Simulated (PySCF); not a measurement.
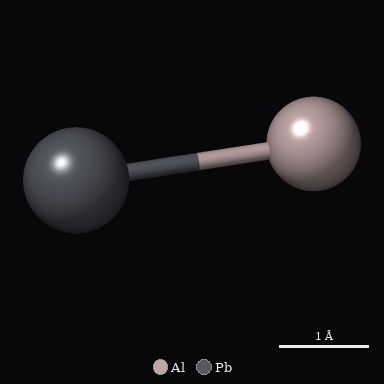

A diatomic species, drawn at its CCSD(T)/def2-SVPD (UHF) bond length. Charge −1, triplet. Singly occupied orbitals: π↑↑. Program: PySCF 2.14.0; Al def2-SVPD, Pb def2-SVPD with ECP60; scalar-relativistic core potentials.

Give the equilibrium distance, the harmonic wavenumber and the dissociation energy to ground-configuration atoms with B3LYP/def2-SVPD (UKS); CCSD(T)/def2-SVPD (UHF).

The species is AlPb(-).

| level | r_e (Å) | ω_e (cm⁻¹) | D_e (eV) |
| --- | --- | --- | --- |
| B3LYP/def2-SVPD (UKS) | 2.759 | 246 | 3.19 |
| CCSD(T)/def2-SVPD (UHF) | 2.752 | 250 | 2.90 |
